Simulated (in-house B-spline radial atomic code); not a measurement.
The uranium ion U⁹⁺ in the configuration [Kr] 4d9 4f14 5s2 5p6 5d10 6s2 6p3 6d1 (high spin). Theory: scalar-relativistic (spin-free one-electron X2C) Hartree-Fock, spin-polarised, average of configuration, Fermi nucleus, basis-set limit (computed with an in-house B-spline radial code). Radial functions and radii carry no picture-change correction.

```
Z = 92
electrons = 83.0
configuration = [Kr] 4d9 4f14 5s2 5p6 5d10 6s2 6p3 6d1
hamiltonian = x2c
method = hf
spin_polarised = True
nucleus = fermi
rms_radius = 5.8571
mass_number = 238
atomic_mass = 238.050786936
speed_of_light = 137.035999084
```

Wanted: the number of electrons inside radius r (solid) and the radial density 4πr²ρ (dashed).

The count levels off at 83 electrons. Half of them lie within 0.307 bohr, 90 % within 1.03 bohr and 99 % within 2.03 bohr. The radial density has minima at 0.017, 0.075 and 0.21 bohr, where the count stands at 2.0, 10.9 and 30.1; these part the shells that the density resolves.

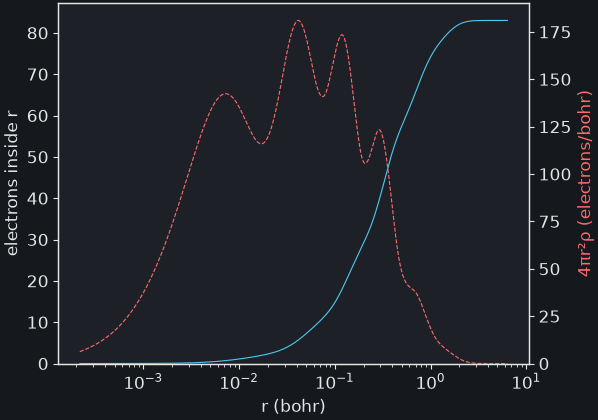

Cost: the calculation behind this took 0.36 s (wall time) on one thread (processor not recorded).
